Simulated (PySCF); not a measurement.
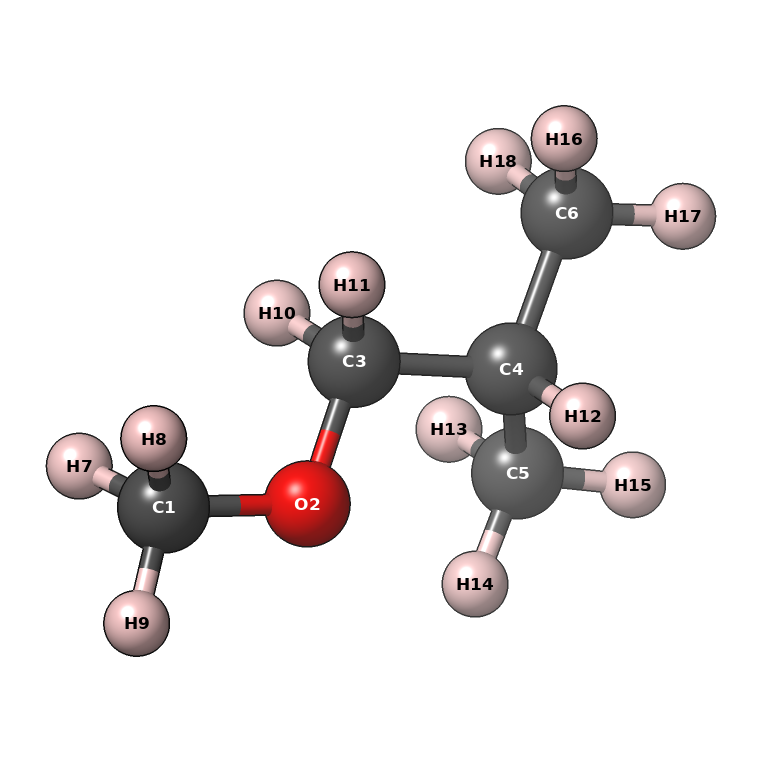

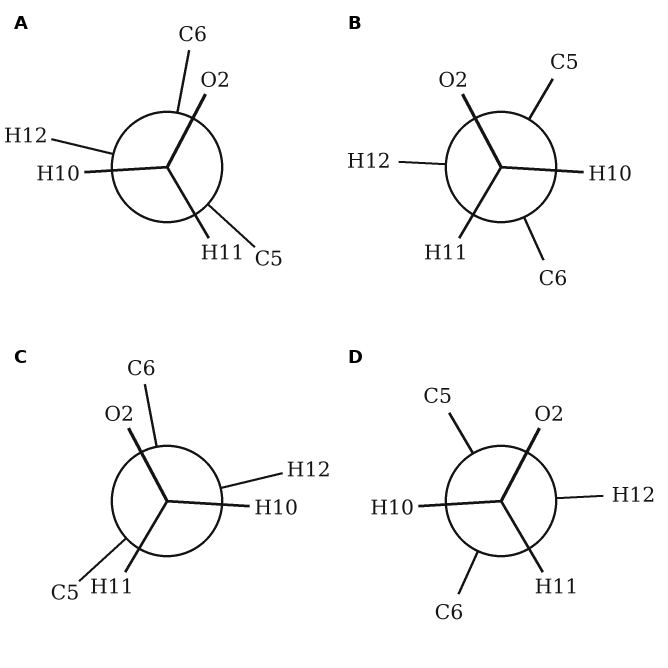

Distant atoms are faded towards the background colour. Bonds that would overlap in a projection are set slightly apart. The geometry was computed by an optimisation with PBE0-D3(BJ)/def2-SVP. No frequency run is at hand to confirm it as a minimum.

Which Newman projection shows the view along C3–C4, with C3 in front?

B. The torsion angle O2–C3–C4–C5 is 58°, synclinal (gauche).

Time and hardware: the PBE0-D3(BJ)/def2-SVP geometry optimisation behind this took 96 s of wall time on one thread of Intel Xeon Platinum 8259CL. Shared host.
